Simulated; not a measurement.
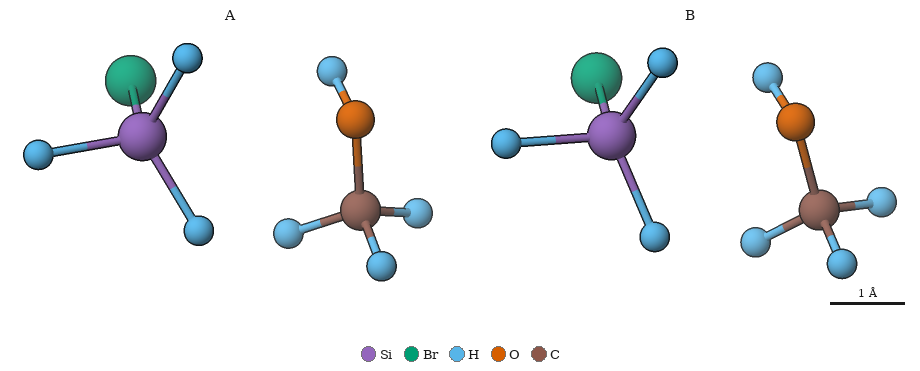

Two geometries of CH7BrOSi, drawn at one scale. One is the start of a relaxation, the other its converged end. A ball-and-stick model, seen from a free direction.

These are results of RKS LDA/def2-SVP, not measurements. Settings: no spin polarisation; force threshold 0.03 eV/Å; at most 50 steps.

Q: Which of the two is the end point?

A: Structure B is the relaxed one. The run was meant to prepare an end point of a later path (reaction) calculation, from a guessed geometry; whether the relaxed structure still is that end point isn't judged here. The energy falls by 2.17 kcal/mol in 7 geometry steps. Largest force component: 0.64 eV/Å at the start, 0.024 eV/Å at the end. The largest move after the best rigid fit is that of an H atom, 0.34 Å. Largest moves by element: H 0.34 Å, O 0.27 Å, Si 0.13 Å, Br 0.09 Å, C 0.03 Å. Some distances before and after: O–Si 3.063 → 2.664 Å, Br–Si 2.289 → 2.255 Å, H–O 0.974 → 0.984 Å, H–Si 1.502 → 1.507 Å. Among the angles between lasting bonds that change: Br–Si–H 105.1° → 102.2°, Br–Si–H 108.8° → 110.9°, H–Si–H 110.2° → 108.2°.

Limits of the set-up: the start holds two separate molecules, 2.4 Å apart at their closest, whose relative position is a soft coordinate and is computed without a dispersion correction.

Cost: the LDA/def2-SVP relaxation behind this (11 atoms in its input) took 14 s (wall time) on 2 threads of Arm Neoverse V1, with a peak memory of 0.17 GiB. The command was `dft run input.yaml --threads 2 --pin off --max-ram 3072MiB --backend cpu --events-out ev --progress --plain --runs-dir out`. The host was shared, so the time is rough. The program was a development build.
